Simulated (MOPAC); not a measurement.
**C3H6O (SMILES C[C](C)[O]): PM6-ORG**

Aim: the vertical ionisation energy of C3H6O at PM6-ORG, from 2 runs. 

The calculation is run with MOPAC 23.2.5.

11 further runs of the same task are left out: 11 set aside as unsound or not needed.

### 1 Starting point

C3H6O: 10 atoms, total charge 0, spin state triplet. As SMILES, `C[C](C)[O]`. The shape was relaxed beforehand at PM6-ORG.

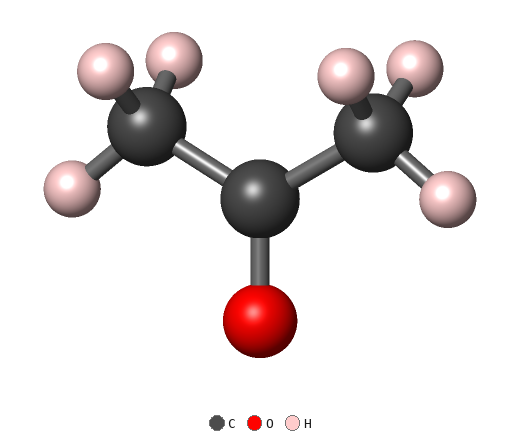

The structure, seen from a chosen angle (carbon dark grey, oxygen red, hydrogen pink).

### 2 The harmonic vibrations at PM6-ORG

Input file mol.mop:

```
PM6-ORG UHF THERMO(298,398,100) TRIPLET FORCE AUX(PRECISION=9) THREADS=1

C[C](C)[O]
C     -1.023424 +1     0.706769 +1    -0.413893 +1
C     -0.073677 +1    -0.442764 +1    -0.381464 +1
C      1.057046 +1    -0.490739 +1     0.589936 +1
O     -0.234887 +1    -1.415167 +1    -1.207869 +1
H     -1.788690 +1     0.596866 +1    -1.193066 +1
H     -1.540437 +1     0.800324 +1     0.551238 +1
H     -0.481643 +1     1.642845 +1    -0.607919 +1
H      1.727559 +1     0.366039 +1     0.435517 +1
H      1.656220 +1    -1.405172 +1     0.491593 +1
H      0.676225 +1    -0.450306 +1     1.619870 +1
```

On the command line:

```sh
$ mopac mol.mop
```

mol.out:

```text
MOPAC v23.2.5
PM6-ORG CALCULATION RESULTS
[...]
           Empirical Formula: C3 H6 O  =    10 atoms
      MOLECULAR POINT GROUP   :   C2v
[...]
 DIPOLE           X         Y         Z       TOTAL
 POINT-CHG.    -0.942     1.681    -0.002     1.927
 HYBRID         0.136    -0.242     0.003     0.278
 SUM           -0.806     1.438     0.000     1.649
          GRADIENT NORM =   0.03262
[...]
          ZERO POINT ENERGY      45.715 KCAL/MOL
[...]
 FREQUENCY           139.62         C  1 -- H  6         +17.1% (233.3%)      1.3%
[...]
 FREQUENCY           163.82         C  2 -- C  3         +20.9% (198.1%)      0.0%
[...]
 FREQUENCY          2828.51         C  1 -- H  6         +24.4% ( 49.8%)     96.8%
[...]
 FREQUENCY          2829.79         C  3 -- H 10         +24.4% ( 49.8%)     96.0%
[...]
 FREQUENCY          2838.73         C  1 -- H  5         +34.1% ( 58.9%)     99.6%
[...]
 FREQUENCY          2840.38         C  3 -- H  9         +34.0% ( 58.8%)     99.6%
[...]
   TEMP. (K)   PARTITION FUNCTION   H.O.F.    ENTHALPY  HEAT CAPACITY ENTROPY
                                   KCAL/MOL   CAL/MOLE    CAL/K/MOL  CAL/K/MOL
 298.00  VIB.     0.1217D+02                  1945.9304    13.0256    11.4953
         ROT.     0.2151D+05                   888.2803     2.9808    22.8056
         INT.     0.2617D+06                  2834.2107    16.0064    34.3009
         TRA.     0.4279D+27                  1480.4672     4.9680    38.0961
         TOT.                        1.236    4314.6779    20.9744    72.3970
 298.00  VIB.     0.1217D+02                  1945.9304    13.0256    11.4953
         ROT.     0.2151D+05                   888.2803     2.9808    22.8056
[...]
           FORCE CONSTANT IN CARTESIAN COORDINATES (Millidynes/A)
    ATOM   CHEMICAL       X               Y               Z
   NUMBER   SYMBOL  FORCE CONSTANT  FORCE CONSTANT  FORCE CONSTANT
      1       C        7.801213        7.404147        6.885732
      2       C        8.106743        9.339361        0.661172
      3       C        7.640675        7.564685        6.885732
      4       O        2.236725        6.315421        0.022623
      5       H        1.342251        3.548707        0.393697
      6       H        1.161538        1.214619        2.803645
      7       H        1.158793        1.208761        2.812249
      8       H        0.603682        1.763864        2.812257
      9       H        4.212617        0.678341        0.393697
     10       H        0.605022        1.771144        2.803637
[...]
 * JOB ENDED NORMALLY *
[...]
```

It took 0.12 s on 1 thread of AMD EPYC 9R14 (Zen 4), shared host.

### 3 The doublet cation: the energy at PM6-ORG

Input file mol.mop:

```
PM6-ORG DISP DOUBLET 1SCF CHARGE=1 UHF AUX(PRECISION=9) THREADS=1
C3H6O, PM6-ORG

C -1.023424 1 0.706769 1 -0.413893 1
C -0.073677 1 -0.442764 1 -0.381464 1
C 1.057046 1 -0.490739 1 0.589936 1
O -0.234887 1 -1.415167 1 -1.207869 1
H -1.788690 1 0.596866 1 -1.193066 1
H -1.540437 1 0.800324 1 0.551238 1
H -0.481643 1 1.642845 1 -0.607919 1
H 1.727559 1 0.366039 1 0.435517 1
H 1.656220 1 -1.405172 1 0.491593 1
H 0.676225 1 -0.450306 1 1.619870 1
```

On the command line:

```sh
$ mopac mol.mop
```

mol.out:

```text
MOPAC v23.2.5
PM6-ORG CALCULATION RESULTS
[...]
           Empirical Formula: C3 H6 O  =    10 atoms
      MOLECULAR POINT GROUP   :   C2v
[...]
     SCF FIELD WAS ACHIEVED
[...]
                              SUM =        179.27374 KCAL/MOL = FINAL HEAT OF FORMATION
          TOTAL ENERGY            =       -735.03116 EV
          ELECTRONIC ENERGY       =      -2341.50629 EV
          CORE-CORE REPULSION     =       1606.47513 EV
          COSMO AREA              =        101.79 SQUARE ANGSTROMS
          COSMO VOLUME            =         85.59 CUBIC ANGSTROMS
          IONIZATION POTENTIAL    =         19.703528 EV
          ALPHA SOMO LUMO (EV)    =        -19.812 -7.179
          BETA  SOMO LUMO (EV)    =        -19.704 -9.150
          NO. OF ALPHA ELECTRONS  =         12
          NO. OF BETA  ELECTRONS  =         11
          MOLECULAR WEIGHT        =         58.0798         POINT GROUP:  C2v
[...]
                             CARTESIAN COORDINATES
   1    C       -1.023424000     0.706769000    -0.413893000
   2    C       -0.073677000    -0.442764000    -0.381464000
   3    C        1.057046000    -0.490739000     0.589936000
   4    O       -0.234887000    -1.415167000    -1.207869000
   5    H       -1.788690000     0.596866000    -1.193066000
   6    H       -1.540437000     0.800324000     0.551238000
   7    H       -0.481643000     1.642845000    -0.607919000
   8    H        1.727559000     0.366039000     0.435517000
   9    H        1.656220000    -1.405172000     0.491593000
  10    H        0.676225000    -0.450306000     1.619870000
           Empirical Formula: C3 H6 O  =    10 atoms
[...]
              NET ATOMIC CHARGES AND DIPOLE CONTRIBUTIONS
  ATOM NO.   TYPE          CHARGE      No. of ELECS.   s-Pop       p-Pop
    1          C          -0.214078        4.2141     0.99472     3.21936
    2          C           0.493992        3.5060     1.13528     2.37073
    3          C          -0.214073        4.2141     0.99471     3.21936
    4          O           0.068235        5.9318     1.93970     3.99206
    5          H           0.133296        0.8667     0.86670
    6          H           0.150064        0.8499     0.84994
    7          H           0.149597        0.8504     0.85040
    8          H           0.149938        0.8501     0.85006
    9          H           0.133305        0.8667     0.86669
   10          H           0.149724        0.8503     0.85028
 DIPOLE           X         Y         Z       TOTAL
 POINT-CHG.     0.233     1.411     1.202     1.869
 HYBRID        -0.058    -0.353    -0.301     0.468
 SUM            0.175     1.058     0.901     1.401
[...]
                    (S**2)  =    0.770451
[...]
 * JOB ENDED NORMALLY *
[...]
```

Run time: 0.04 s. Hardware: 1 thread of AMD EPYC 9R14 (Zen 4), shared host.

### 4 What came out

Level: PM6-ORG.

| quantity | value |
| --- | --- |
| run 2, PM6-ORG: heat of formation | 1.2 kcal/mol |
| run 2, PM6-ORG: lowest harmonic wavenumber | 140 cm⁻¹ |
| run 2, PM6-ORG: highest harmonic wavenumber | 2840 cm⁻¹ |
| run 2, PM6-ORG: zero-point energy | 191.3 kJ/mol |
| doublet cation: total energy | -27.01190 Eh |
| doublet cation: HOMO energy (over α and β) | -19.70 eV |
| doublet cation: LUMO energy (over α and β) | -9.15 eV |
| doublet cation: dispersion energy | -60.70 kJ/mol |
| doublet cation: heat of formation | 179.3 kcal/mol |
| doublet cation: ⟨S²⟩ | 0.770 |
| vertical ionisation energy (to the doublet cation) | 7.720 eV |

**Reading.** Removing an electron at fixed nuclei costs 7.72 eV (178 kcal/mol). All 24 modes (run 2, PM6-ORG) are real, so the shape is a minimum at this level.
